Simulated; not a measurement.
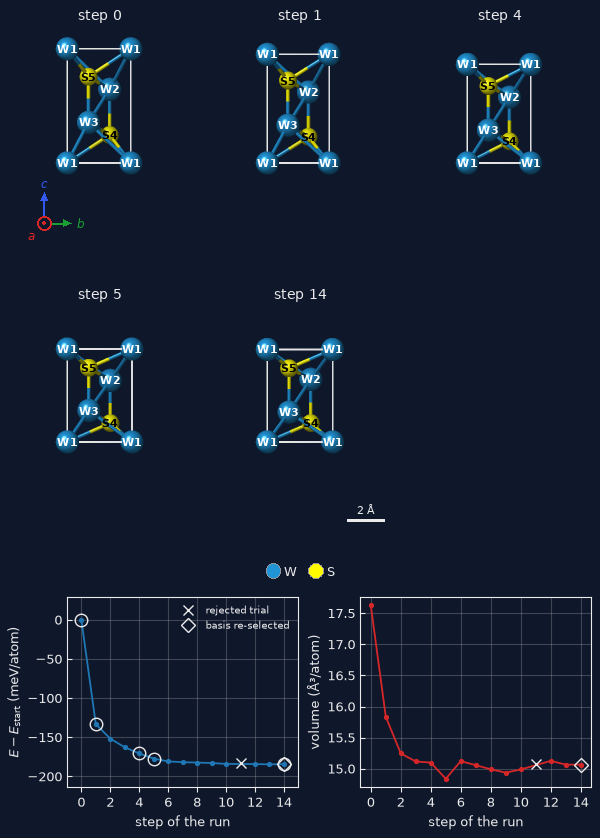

Frames of a relaxation of solid W3S2 (built on the A-type sesquioxide_164 type) (coarse preliminary run), marked on the history of the run. Style: ball-and-stick. Shown: the cell of the calculation, along the a axis.

Case: A-type sesquioxide type (P-3m1, No. 164).

Level of theory: DFT PBE, scalar-relativistic, plane waves, PAW.

Input
```yaml
crystal:
  lattice:
    - [4.0291171832, 0.0, 0.0]
    - [-2.0145585916, 3.4893178355, 0.0]
    - [0.0, 0.0, 6.2686518612]
  atoms:
    - { symbol: W, position: [0.0, 0.0, 0.0], spin: 1.28 }
    - { symbol: W, position: [0.3333333333, 0.6666666667, 0.645] }
    - { symbol: W, position: [0.6666666667, 0.3333333333, 0.355] }
    - { symbol: S, position: [0.3333333333, 0.6666666667, 0.245] }
    - { symbol: S, position: [0.6666666667, 0.3333333333, 0.755] }
basis:
  ecutwfc: 420
kpoints:
  mp_grid: { grid: [6, 6, 4] }
hamiltonian:
  xc: pbe
scf:
  occupations: { method: gaussian, width: 0.1 }
  lower_state_search: "off"
output:
  forces: true
  stress: true
  eigenvalues: true
  populations: true
magnetization:
  spin_polarized: true
relax:
  adjacent_minimum: "off"
  f_tol: 0.04
  max_steps: 70
  cell: { stress_tol: 0.4 }
```

Command:
```bash
dft run input.yaml --threads 1 --pin off --max-ram 2560MiB --backend cpu --events-out ev --progress --plain --runs-dir out
```

What happens along the run?

Answer. After 12 accepted moves (14 points after the start) the energy has fallen by 184 meV per atom. Largest force component: 0.63 eV/Å at the start, 0.017 eV/Å at the end. The pressure goes from −17.11 to −0.04 GPa. The line search rejected the trial step at point 11 of the run, counted from 0. At 1 point the geometry stayed and the basis and grid were re-selected for the new cell (energy shift of 0.2 meV per atom at most each time). The largest moves relative to the cell, 0.21 Å, are those of S4 and S5. S4 goes along −c. Largest moves by element: S 0.21 Å, W 0.17 Å. The volume changes by −14.5 %, with a = b 4.029 → 4.139 Å (+2.7 %), c 6.269 → 5.079 Å (−19.0 %). Near-neighbour distances that change, for instance: W2–S4 3.761 → 2.670 Å, W1–W2 3.219 → 2.896 Å, W1–S4 2.787 → 2.603 Å, W2–S4 (another image) 2.507 → 2.409 Å. New near contacts form: W2–S4 (3.76 → 2.67 Å), W3–S5 (3.76 → 2.67 Å). The space group stays P-3m1 (No. 164). The program noted that the starting moments weren't kept. Energy changes below include the shifts from bases selected anew. From step 0 to 1: W atoms move most (0.05 Å), volume −10.2 %, energy −133 meV per atom. From step 1 to 4: S atoms move most (0.12 Å), volume −4.7 %, energy −37.4 meV per atom. From step 4 to 5: S atoms move most (0.09 Å), volume −1.7 %, energy −6.5 meV per atom. From step 5 to 14: W atoms move most (0.08 Å), volume +1.5 %, energy −7.1 meV per atom.

```csv
step,"E − E(0), meV/atom","largest force component, eV/Å","pressure, GPa","volume, Å³/atom",note
0,0.00,0.6344,-17.11,17.626,
1,-133.22,0.4252,-3.15,15.836,
2,-151.66,0.4062,2.24,15.247,
3,-162.74,0.4458,2.36,15.117,
4,-170.62,0.3867,1.11,15.099,
5,-177.12,0.3728,3.68,14.839,
6,-180.77,0.0492,-0.85,15.123,
7,-181.68,0.1129,-0.14,15.057,
8,-182.25,0.0995,0.68,14.991,
9,-182.77,0.1275,1.79,14.938,
10,-183.96,0.0529,0.97,14.988,
11,-183.12,0.2223,0.27,15.073,rejected
12,-184.16,0.0607,-1.01,15.127,
13,-184.50,0.0176,-0.03,15.066,
14,-184.26,0.0174,-0.04,15.066,"same geometry, new basis"
```

The PBE cell relaxation behind this (5 atoms in its input) took 2 min of wall time on one thread of Intel Xeon Platinum 8488C (Sapphire Rapids), with a peak memory of 0.47 GiB. The host was shared, so the time is rough. The program was a development build.
